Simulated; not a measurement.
# Run report: MoH$_{2}$Cl$_{2}$F$_{4}$, molecular dynamics (part 1 of 5)

- system: MoH$_{2}$Cl$_{2}$F$_{4}$
- method: RKS BHLYP/def2-SVP

It belongs to a series of runs on one base structure; here: dynamics from the highest image of the converged band. Figures and captions count atoms from 1; the log counts them from 0 in places.

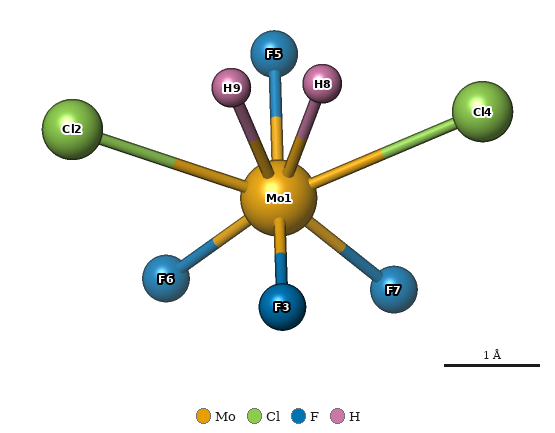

Fig. 1: The structure as given in the input (ball-and-stick view, seen at a tilt; atoms are numbered from 1 in the order of the input). Sticks mark near contacts.

## Key numbers

- outcome: finished
- mean temperature over the second half: 340 K
- trajectory: 200 steps, 100 fs
- ensemble: nve
- temperature in the input: 100.0 K
- time step: 0.5 fs
- potential energy (last step): −37779.8020 eV
- mean-field energy (last step): −37779.8020 eV
- largest force (length of the vector) (last step): 1.804 eV/Å
- hardware: 4 threads of Arm Neoverse V1, 24 GiB of memory available, shared host
- wall time: 12 min (CPU time 48 min)
- peak memory: 0.4 GiB

The run takes a singlet; with an open-shell metal another spin state may lie lower. So short a trajectory is not equilibrated.

## The input
```yaml
crystal:
  periodic: [false, false, false]
  atoms:
    - { symbol: Mo, position_ang: [0.156138, 0.027232, 0.064378] }
    - { symbol: Cl, position_ang: [0.534595, -0.565533, 2.449181] }
    - { symbol: F, position_ang: [1.948736, -0.084642, -0.064317] }
    - { symbol: Cl, position_ang: [0.379393, 2.376355, -0.714437] }
    - { symbol: F, position_ang: [-1.499458, 0.534531, 0.558341] }
    - { symbol: F, position_ang: [-0.279613, -1.739476, 0.074735] }
    - { symbol: F, position_ang: [-0.080082, -0.160837, -1.729947] }
    - { symbol: H, position_ang: [0.57843, 1.627231, 0.881254] }
    - { symbol: H, position_ang: [0.614458, 0.97594, 1.582812] }
basis:
  gaussian: { orbitals: def2-SVP }
hamiltonian:
  xc: { name: BHLYP }
md:
  timestep: 0.5
  n_steps: 200
  ensemble: nve
  temperature: 100.0
  initial_velocities: maxwell_boltzmann
  seed: 10966
```

Command:
```bash
dft run input.yaml --threads 4 --pin off --max-ram 5120MiB --backend cpu --events-out ev --progress --plain --runs-dir out
```

## Output
```
Engine: dft, aarch64-unknown-linux-gnu
Functional definition: BHLYP
  parameter a = 0.5
  exchange = (1 - a)*b88_x + a*exact_x
  correlation = lyp_c
1380 factors; integrals over basis functions are off by at most 3.4e-4 eV
mean field evaluation 1: about -37765.9638 eV, gradient 7.9e1 eV
mean field evaluation 2: about -37653.3376 eV, gradient 2.5e2 eV
mean field evaluation 4: about -37778.4521 eV, gradient 1.1e1 eV
mean field evaluation 8: about -37778.7578 eV, gradient 3.6e-1 eV
mean field evaluation 16: about -37778.9842 eV, gradient 1.6e-3 eV
mean field -37778.98418459 eV, -1388.3520612685 hartree, gradient 5.4e-5 eV, S^2 0.000000; 0 other end points of the search recorded, 0 dependent functions left out
the calculation of the forces begins
reference -37778.98440319 eV, -1388.3520693020 hartree; 43, 43 occupied and 90, 90 virtual orbitals, 1380 factors
md step     0: t =     0.00 fs  T =   100.0 K  F+E_penalty+E_count = -37778.98418459 eV  E_kin = 0.090482 eV  conserved = -37778.89370259 eV  (39 SCF iters)
these checks for a lower state are left out or cut short: starts, cluster_reference, orbital_swaps, neighbouring_geometries, increment
1380 factors; integrals over basis functions are off by at most 3.3e-4 eV
mean field -37778.98361913 eV, -1388.3520404883 hartree, gradient 3.6e-5 eV, S^2 0.000000; 0 other end points of the search recorded, 0 dependent functions left out
the calculation of the forces begins
reference -37778.98383774 eV, -1388.3520485222 hartree; 43, 43 occupied and 90, 90 virtual orbitals, 1380 factors
md step     1: t =     0.50 fs  T =    99.4 K  F+E_penalty+E_count = -37778.98361913 eV  E_kin = 0.089914 eV  conserved = -37778.89370482 eV  (45 SCF iters)
[... from here on the SCF iterations and repeated set-up lines of each step are left out, up to the last step ...]
md step     2: t =     1.00 fs  T =    97.8 K  F+E_penalty+E_count = -37778.98219906 eV  E_kin = 0.088497 eV  conserved = -37778.89370183 eV  (45 SCF iters)
md step     3: t =     1.50 fs  T =    95.4 K  F+E_penalty+E_count = -37778.97999376 eV  E_kin = 0.086301 eV  conserved = -37778.89369309 eV  (44 SCF iters)
md step     4: t =     2.00 fs  T =    92.3 K  F+E_penalty+E_count = -37778.97716114 eV  E_kin = 0.083482 eV  conserved = -37778.89367955 eV  (45 SCF iters)
md step     5: t =     2.50 fs  T =    88.7 K  F+E_penalty+E_count = -37778.97393792 eV  E_kin = 0.080276 eV  conserved = -37778.89366165 eV  (44 SCF iters)
md step     6: t =     3.00 fs  T =    85.1 K  F+E_penalty+E_count = -37778.97061788 eV  E_kin = 0.076975 eV  conserved = -37778.89364258 eV  (45 SCF iters)
md step     7: t =     3.50 fs  T =    81.7 K  F+E_penalty+E_count = -37778.96750779 eV  E_kin = 0.073882 eV  conserved = -37778.89362568 eV  (45 SCF iters)
md step     8: t =     4.00 fs  T =    78.8 K  F+E_penalty+E_count = -37778.96487572 eV  E_kin = 0.071261 eV  conserved = -37778.89361441 eV  (44 SCF iters)
md step     9: t =     4.50 fs  T =    76.6 K  F+E_penalty+E_count = -37778.96289976 eV  E_kin = 0.069289 eV  conserved = -37778.89361104 eV  (44 SCF iters)
md step    10: t =     5.00 fs  T =    75.2 K  F+E_penalty+E_count = -37778.96163292 eV  E_kin = 0.068017 eV  conserved = -37778.89361618 eV  (44 SCF iters)
md step    11: t =     5.50 fs  T =    74.5 K  F+E_penalty+E_count = -37778.96099437 eV  E_kin = 0.067366 eV  conserved = -37778.89362845 eV  (44 SCF iters)
md step    12: t =     6.00 fs  T =    74.2 K  F+E_penalty+E_count = -37778.96079054 eV  E_kin = 0.067146 eV  conserved = -37778.89364491 eV  (44 SCF iters)
md step    13: t =     6.50 fs  T =    74.2 K  F+E_penalty+E_count = -37778.96075986 eV  E_kin = 0.067098 eV  conserved = -37778.89366210 eV  (45 SCF iters)
md step    14: t =     7.00 fs  T =    74.0 K  F+E_penalty+E_count = -37778.96062754 eV  E_kin = 0.066951 eV  conserved = -37778.89367669 eV  (44 SCF iters)
md step    15: t =     7.50 fs  T =    73.5 K  F+E_penalty+E_count = -37778.96015699 eV  E_kin = 0.066471 eV  conserved = -37778.89368630 eV  (44 SCF iters)
md step    16: t =     8.00 fs  T =    72.4 K  F+E_penalty+E_count = -37778.95918692 eV  E_kin = 0.065497 eV  conserved = -37778.89369001 eV  (44 SCF iters)
md step    17: t =     8.50 fs  T =    70.7 K  F+E_penalty+E_count = -37778.95764893 eV  E_kin = 0.063961 eV  conserved = -37778.89368774 eV  (41 SCF iters)
md step    18: t =     9.00 fs  T =    68.4 K  F+E_penalty+E_count = -37778.95556826 eV  E_kin = 0.061888 eV  conserved = -37778.89368052 eV  (44 SCF iters)
md step    19: t =     9.50 fs  T =    65.6 K  F+E_penalty+E_count = -37778.95305044 eV  E_kin = 0.059381 eV  conserved = -37778.89366963 eV  (45 SCF iters)
md step    20: t =    10.00 fs  T =    62.6 K  F+E_penalty+E_count = -37778.95026101 eV  E_kin = 0.056604 eV  conserved = -37778.89365659 eV  (44 SCF iters)
md step    21: t =    10.50 fs  T =    59.4 K  F+E_penalty+E_count = -37778.94740208 eV  E_kin = 0.053759 eV  conserved = -37778.89364281 eV  (44 SCF iters)
md step    22: t =    11.00 fs  T =    56.4 K  F+E_penalty+E_count = -37778.94468970 eV  E_kin = 0.051060 eV  conserved = -37778.89362954 eV  (45 SCF iters)
md step    23: t =    11.50 fs  T =    53.8 K  F+E_penalty+E_count = -37778.94233341 eV  E_kin = 0.048716 eV  conserved = -37778.89361776 eV  (44 SCF iters)
md step    24: t =    12.00 fs  T =    51.8 K  F+E_penalty+E_count = -37778.94051934 eV  E_kin = 0.046911 eV  conserved = -37778.89360845 eV  (45 SCF iters)
md step    25: t =    12.50 fs  T =    50.6 K  F+E_penalty+E_count = -37778.93939538 eV  E_kin = 0.045794 eV  conserved = -37778.89360180 eV  (37 SCF iters)
md step    26: t =    13.00 fs  T =    50.2 K  F+E_penalty+E_count = -37778.93906163 eV  E_kin = 0.045462 eV  conserved = -37778.89359920 eV  (36 SCF iters)
md step    27: t =    13.50 fs  T =    50.8 K  F+E_penalty+E_count = -37778.93955893 eV  E_kin = 0.045958 eV  conserved = -37778.89360067 eV  (46 SCF iters)
md step    28: t =    14.00 fs  T =    52.2 K  F+E_penalty+E_count = -37778.94086381 eV  E_kin = 0.047257 eV  conserved = -37778.89360652 eV  (45 SCF iters)
md step    29: t =    14.50 fs  T =    54.4 K  F+E_penalty+E_count = -37778.94288376 eV  E_kin = 0.049267 eV  conserved = -37778.89361686 eV  (46 SCF iters)
md step    30: t =    15.00 fs  T =    57.3 K  F+E_penalty+E_count = -37778.94545678 eV  E_kin = 0.051825 eV  conserved = -37778.89363197 eV  (44 SCF iters)
md step    31: t =    15.50 fs  T =    60.5 K  F+E_penalty+E_count = -37778.94835386 eV  E_kin = 0.054703 eV  conserved = -37778.89365042 eV  (44 SCF iters)
md step    32: t =    16.00 fs  T =    63.7 K  F+E_penalty+E_count = -37778.95129291 eV  E_kin = 0.057622 eV  conserved = -37778.89367129 eV  (44 SCF iters)
md step    33: t =    16.50 fs  T =    66.6 K  F+E_penalty+E_count = -37778.95395944 eV  E_kin = 0.060267 eV  conserved = -37778.89369247 eV  (45 SCF iters)
md step    34: t =    17.00 fs  T =    68.9 K  F+E_penalty+E_count = -37778.95604212 eV  E_kin = 0.062331 eV  conserved = -37778.89371081 eV  (44 SCF iters)
md step    35: t =    17.50 fs  T =    70.2 K  F+E_penalty+E_count = -37778.95728193 eV  E_kin = 0.063559 eV  conserved = -37778.89372247 eV  (44 SCF iters)
md step    36: t =    18.00 fs  T =    70.5 K  F+E_penalty+E_count = -37778.95753097 eV  E_kin = 0.063807 eV  conserved = -37778.89372370 eV  (40 SCF iters)
md step    37: t =    18.50 fs  T =    69.7 K  F+E_penalty+E_count = -37778.95680843 eV  E_kin = 0.063097 eV  conserved = -37778.89371183 eV  (45 SCF iters)
md step    38: t =    19.00 fs  T =    68.1 K  F+E_penalty+E_count = -37778.95533521 eV  E_kin = 0.061648 eV  conserved = -37778.89368740 eV  (45 SCF iters)
md step    39: t =    19.50 fs  T =    66.2 K  F+E_penalty+E_count = -37778.95352157 eV  E_kin = 0.059867 eV  conserved = -37778.89365473 eV  (44 SCF iters)
md step    40: t =    20.00 fs  T =    64.4 K  F+E_penalty+E_count = -37778.95189394 eV  E_kin = 0.058271 eV  conserved = -37778.89362245 eV  (44 SCF iters)
md step    41: t =    20.50 fs  T =    63.4 K  F+E_penalty+E_count = -37778.95096414 eV  E_kin = 0.057364 eV  conserved = -37778.89360036 eV  (45 SCF iters)
md step    42: t =    21.00 fs  T =    63.5 K  F+E_penalty+E_count = -37778.95107873 eV  E_kin = 0.057483 eV  conserved = -37778.89359531 eV  (44 SCF iters)
md step    43: t =    21.50 fs  T =    64.9 K  F+E_penalty+E_count = -37778.95230789 eV  E_kin = 0.058697 eV  conserved = -37778.89361044 eV  (45 SCF iters)
md step    44: t =    22.00 fs  T =    67.2 K  F+E_penalty+E_count = -37778.95441413 eV  E_kin = 0.060773 eV  conserved = -37778.89364102 eV  (44 SCF iters)
md step    45: t =    22.50 fs  T =    69.9 K  F+E_penalty+E_count = -37778.95692398 eV  E_kin = 0.063247 eV  conserved = -37778.89367683 eV  (44 SCF iters)
md step    46: t =    23.00 fs  T =    72.5 K  F+E_penalty+E_count = -37778.95926994 eV  E_kin = 0.065561 eV  conserved = -37778.89370853 eV  (45 SCF iters)
md step    47: t =    23.50 fs  T =    74.3 K  F+E_penalty+E_count = -37778.96093978 eV  E_kin = 0.067211 eV  conserved = -37778.89372912 eV  (45 SCF iters)
md step    48: t =    24.00 fs  T =    75.0 K  F+E_penalty+E_count = -37778.96158875 eV  E_kin = 0.067853 eV  conserved = -37778.89373574 eV  (45 SCF iters)
md step    49: t =    24.50 fs  T =    74.4 K  F+E_penalty+E_count = -37778.96108821 eV  E_kin = 0.067359 eV  conserved = -37778.89372930 eV  (44 SCF iters)
md step    50: t =    25.00 fs  T =    72.7 K  F+E_penalty+E_count = -37778.95951590 eV  E_kin = 0.065803 eV  conserved = -37778.89371300 eV  (45 SCF iters)
md step    51: t =    25.50 fs  T =    70.1 K  F+E_penalty+E_count = -37778.95710866 eV  E_kin = 0.063418 eV  conserved = -37778.89369098 eV  (45 SCF iters)
md step    52: t =    26.00 fs  T =    66.9 K  F+E_penalty+E_count = -37778.95420046 eV  E_kin = 0.060533 eV  conserved = -37778.89366707 eV  (45 SCF iters)
md step    53: t =    26.50 fs  T =    63.6 K  F+E_penalty+E_count = -37778.95116213 eV  E_kin = 0.057518 eV  conserved = -37778.89364384 eV  (44 SCF iters)
md step    54: t =    27.00 fs  T =    60.5 K  F+E_penalty+E_count = -37778.94835377 eV  E_kin = 0.054729 eV  conserved = -37778.89362428 eV  (39 SCF iters)
md step    55: t =    27.50 fs  T =    58.0 K  F+E_penalty+E_count = -37778.94608488 eV  E_kin = 0.052475 eV  conserved = -37778.89360963 eV  (45 SCF iters)
md step    56: t =    28.00 fs  T =    56.4 K  F+E_penalty+E_count = -37778.94458836 eV  E_kin = 0.050987 eV  conserved = -37778.89360113 eV  (45 SCF iters)
md step    57: t =    28.50 fs  T =    55.7 K  F+E_penalty+E_count = -37778.94399952 eV  E_kin = 0.050400 eV  conserved = -37778.89359982 eV  (45 SCF iters)
md step    58: t =    29.00 fs  T =    56.1 K  F+E_penalty+E_count = -37778.94434009 eV  E_kin = 0.050734 eV  conserved = -37778.89360633 eV  (44 SCF iters)
md step    59: t =    29.50 fs  T =    57.3 K  F+E_penalty+E_count = -37778.94550725 eV  E_kin = 0.051887 eV  conserved = -37778.89362068 eV  (45 SCF iters)
md step    60: t =    30.00 fs  T =    59.3 K  F+E_penalty+E_count = -37778.94727177 eV  E_kin = 0.053628 eV  conserved = -37778.89364335 eV  (44 SCF iters)
md step    61: t =    30.50 fs  T =    61.5 K  F+E_penalty+E_count = -37778.94928549 eV  E_kin = 0.055613 eV  conserved = -37778.89367213 eV  (43 SCF iters)
md step    62: t =    31.00 fs  T =    63.5 K  F+E_penalty+E_count = -37778.95111553 eV  E_kin = 0.057412 eV  conserved = -37778.89370318 eV  (44 SCF iters)
md step    63: t =    31.50 fs  T =    64.7 K  F+E_penalty+E_count = -37778.95230788 eV  E_kin = 0.058578 eV  conserved = -37778.89373027 eV  (44 SCF iters)
md step    64: t =    32.00 fs  T =    64.9 K  F+E_penalty+E_count = -37778.95248705 eV  E_kin = 0.058742 eV  conserved = -37778.89374500 eV  (44 SCF iters)
md step    65: t =    32.50 fs  T =    63.8 K  F+E_penalty+E_count = -37778.95148271 eV  E_kin = 0.057743 eV  conserved = -37778.89373924 eV  (44 SCF iters)
md step    66: t =    33.00 fs  T =    61.6 K  F+E_penalty+E_count = -37778.94944910 eV  E_kin = 0.055740 eV  conserved = -37778.89370861 eV  (44 SCF iters)
md step    67: t =    33.50 fs  T =    58.9 K  F+E_penalty+E_count = -37778.94692066 eV  E_kin = 0.053264 eV  conserved = -37778.89365691 eV  (45 SCF iters)
md step    68: t =    34.00 fs  T =    56.5 K  F+E_penalty+E_count = -37778.94474089 eV  E_kin = 0.051142 eV  conserved = -37778.89359844 eV  (44 SCF iters)
md step    69: t =    34.50 fs  T =    55.6 K  F+E_penalty+E_count = -37778.94383830 eV  E_kin = 0.050284 eV  conserved = -37778.89355417 eV  (44 SCF iters)
md step    70: t =    35.00 fs  T =    56.8 K  F+E_penalty+E_count = -37778.94490646 eV  E_kin = 0.051364 eV  conserved = -37778.89354248 eV  (34 SCF iters)
md step    71: t =    35.50 fs  T =    60.3 K  F+E_penalty+E_count = -37778.94812584 eV  E_kin = 0.054556 eV  conserved = -37778.89356976 eV  (35 SCF iters)
md step    72: t =    36.00 fs  T =    65.7 K  F+E_penalty+E_count = -37778.95307179 eV  E_kin = 0.059446 eV  conserved = -37778.89362587 eV  (44 SCF iters)
md step    73: t =    36.50 fs  T =    72.0 K  F+E_penalty+E_count = -37778.95886548 eV  E_kin = 0.065175 eV  conserved = -37778.89369023 eV  (40 SCF iters)
md step    74: t =    37.00 fs  T =    78.2 K  F+E_penalty+E_count = -37778.96448629 eV  E_kin = 0.070744 eV  conserved = -37778.89374197 eV  (44 SCF iters)
md step    75: t =    37.50 fs  T =    83.2 K  F+E_penalty+E_count = -37778.96909260 eV  E_kin = 0.075324 eV  conserved = -37778.89376852 eV  (44 SCF iters)
md step    76: t =    38.00 fs  T =    86.7 K  F+E_penalty+E_count = -37778.97222330 eV  E_kin = 0.078455 eV  conserved = -37778.89376789 eV  (44 SCF iters)
md step    77: t =    38.50 fs  T =    88.5 K  F+E_penalty+E_count = -37778.97384069 eV  E_kin = 0.080094 eV  conserved = -37778.89374634 eV  (44 SCF iters)
md step    78: t =    39.00 fs  T =    89.0 K  F+E_penalty+E_count = -37778.97424864 eV  E_kin = 0.080537 eV  conserved = -37778.89371199 eV  (44 SCF iters)
md step    79: t =    39.50 fs  T =    88.7 K  F+E_penalty+E_count = -37778.97395811 eV  E_kin = 0.080285 eV  conserved = -37778.89367328 eV  (44 SCF iters)
md step    80: t =    40.00 fs  T =    88.3 K  F+E_penalty+E_count = -37778.97355052 eV  E_kin = 0.079912 eV  conserved = -37778.89363887 eV  (44 SCF iters)
md step    81: t =    40.50 fs  T =    88.4 K  F+E_penalty+E_count = -37778.97356195 eV  E_kin = 0.079950 eV  conserved = -37778.89361239 eV  (44 SCF iters)
md step    82: t =    41.00 fs  T =    89.3 K  F+E_penalty+E_count = -37778.97441053 eV  E_kin = 0.080814 eV  conserved = -37778.89359659 eV  (44 SCF iters)
md step    83: t =    41.50 fs  T =    91.5 K  F+E_penalty+E_count = -37778.97634828 eV  E_kin = 0.082756 eV  conserved = -37778.89359276 eV  (43 SCF iters)
md step    84: t =    42.00 fs  T =    94.9 K  F+E_penalty+E_count = -37778.97943593 eV  E_kin = 0.085834 eV  conserved = -37778.89360152 eV  (44 SCF iters)
md step    85: t =    42.50 fs  T =    99.4 K  F+E_penalty+E_count = -37778.98353279 eV  E_kin = 0.089910 eV  conserved = -37778.89362276 eV  (45 SCF iters)
md step    86: t =    43.00 fs  T =   104.6 K  F+E_penalty+E_count = -37778.98830177 eV  E_kin = 0.094647 eV  conserved = -37778.89365501 eV  (45 SCF iters)
md step    87: t =    43.50 fs  T =   110.0 K  F+E_penalty+E_count = -37778.99323579 eV  E_kin = 0.099540 eV  conserved = -37778.89369560 eV  (43 SCF iters)
md step    88: t =    44.00 fs  T =   114.9 K  F+E_penalty+E_count = -37778.99771210 eV  E_kin = 0.103974 eV  conserved = -37778.89373842 eV  (44 SCF iters)
md step    89: t =    44.50 fs  T =   118.6 K  F+E_penalty+E_count = -37779.00108984 eV  E_kin = 0.107315 eV  conserved = -37778.89377470 eV  (43 SCF iters)
md step    90: t =    45.00 fs  T =   120.5 K  F+E_penalty+E_count = -37779.00284889 eV  E_kin = 0.109056 eV  conserved = -37778.89379293 eV  (44 SCF iters)
md step    91: t =    45.50 fs  T =   120.4 K  F+E_penalty+E_count = -37779.00275783 eV  E_kin = 0.108974 eV  conserved = -37778.89378393 eV  (44 SCF iters)
md step    92: t =    46.00 fs  T =   118.6 K  F+E_penalty+E_count = -37779.00101530 eV  E_kin = 0.107271 eV  conserved = -37778.89374394 eV  (39 SCF iters)
md step    93: t =    46.50 fs  T =   115.6 K  F+E_penalty+E_count = -37778.99829488 eV  E_kin = 0.104614 eV  conserved = -37778.89368052 eV  (44 SCF iters)
md step    94: t =    47.00 fs  T =   112.7 K  F+E_penalty+E_count = -37778.99561655 eV  E_kin = 0.102003 eV  conserved = -37778.89361311 eV  (43 SCF iters)
md step    95: t =    47.50 fs  T =   111.0 K  F+E_penalty+E_count = -37778.99403900 eV  E_kin = 0.100471 eV  conserved = -37778.89356763 eV  (44 SCF iters)
md step    96: t =    48.00 fs  T =   111.3 K  F+E_penalty+E_count = -37778.99427010 eV  E_kin = 0.100707 eV  conserved = -37778.89356290 eV  (44 SCF iters)
md step    97: t =    48.50 fs  T =   113.6 K  F+E_penalty+E_count = -37778.99638439 eV  E_kin = 0.102784 eV  conserved = -37778.89360033 eV  (45 SCF iters)
md step    98: t =    49.00 fs  T =   117.3 K  F+E_penalty+E_count = -37778.99980077 eV  E_kin = 0.106138 eV  conserved = -37778.89366325 eV  (44 SCF iters)
md step    99: t =    49.50 fs  T =   121.4 K  F+E_penalty+E_count = -37779.00353185 eV  E_kin = 0.109805 eV  conserved = -37778.89372654 eV  (44 SCF iters)
md step   100: t =    50.00 fs  T =   124.7 K  F+E_penalty+E_count = -37779.00656436 eV  E_kin = 0.112795 eV  conserved = -37778.89376943 eV  (44 SCF iters)
md step   101: t =    50.50 fs  T =   126.4 K  F+E_penalty+E_count = -37779.00818327 eV  E_kin = 0.114401 eV  conserved = -37778.89378249 eV  (44 SCF iters)
md step   102: t =    51.00 fs  T =   126.4 K  F+E_penalty+E_count = -37779.00812688 eV  E_kin = 0.114359 eV  conserved = -37778.89376787 eV  (44 SCF iters)
md step   103: t =    51.50 fs  T =   124.7 K  F+E_penalty+E_count = -37779.00656751 eV  E_kin = 0.112833 eV  conserved = -37778.89373446 eV  (44 SCF iters)
md step   104: t =    52.00 fs  T =   121.9 K  F+E_penalty+E_count = -37779.00398450 eV  E_kin = 0.110292 eV  conserved = -37778.89369268 eV  (45 SCF iters)
md step   105: t =    52.50 fs  T =   118.6 K  F+E_penalty+E_count = -37779.00100573 eV  E_kin = 0.107354 eV  conserved = -37778.89365132 eV  (44 SCF iters)
md step   106: t =    53.00 fs  T =   115.7 K  F+E_penalty+E_count = -37778.99826815 eV  E_kin = 0.104652 eV  conserved = -37778.89361656 eV  (44 SCF iters)
md step   107: t =    53.50 fs  T =   113.5 K  F+E_penalty+E_count = -37778.99631678 eV  E_kin = 0.102725 eV  conserved = -37778.89359187 eV  (44 SCF iters)
md step   108: t =    54.00 fs  T =   112.7 K  F+E_penalty+E_count = -37778.99554235 eV  E_kin = 0.101963 eV  conserved = -37778.89357920 eV  (44 SCF iters)
```
